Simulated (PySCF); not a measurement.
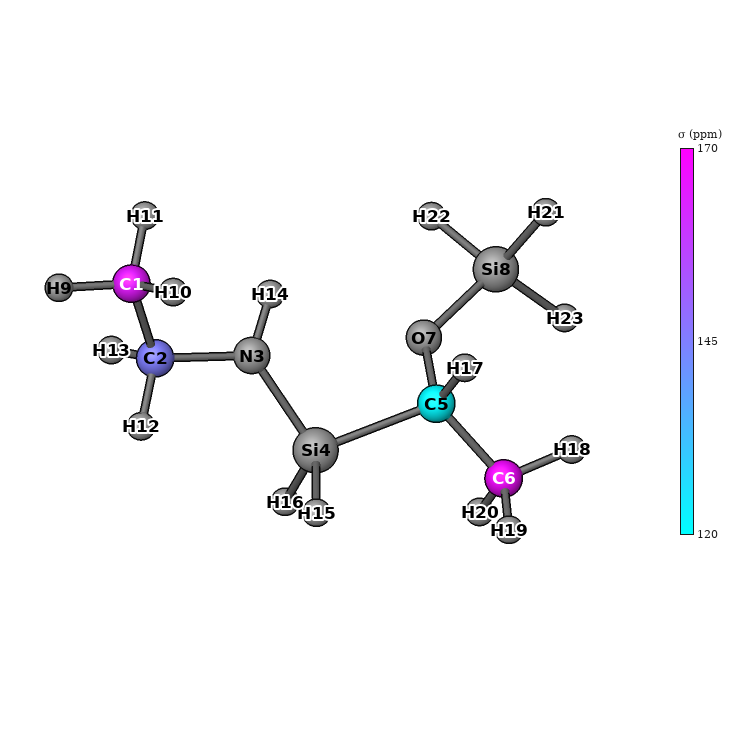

Atoms are coloured by their isotropic NMR shieldings (C only, the others grey). The geometry was computed by an optimisation with GFN2-xTB. No frequency run is at hand to confirm it as a minimum. Level of theory: GIAO PBE0/pcSseg-1 NMR shielding, non-relativistic, gas phase (PySCF 2.14.0).

Give the isotropic NMR shieldings of the C atoms atom by atom.

```
atom  σ (ppm)
  C1    164.7
  C2    145.1
  C5    121.2
  C6    167.6
```

The geometry is semi-empirical. Around Si such bond lengths and angles can be off by a tenth of an ångström or more and by several degrees, and values that hang on the shape move with them.

Time and hardware: the PBE0/pcSseg-1 NMR shielding run behind this (23 atoms in its input) took 81 s of wall time on one thread of Arm Neoverse N1, with a peak memory of 1.1 GiB. The host was shared, so the time is rough.
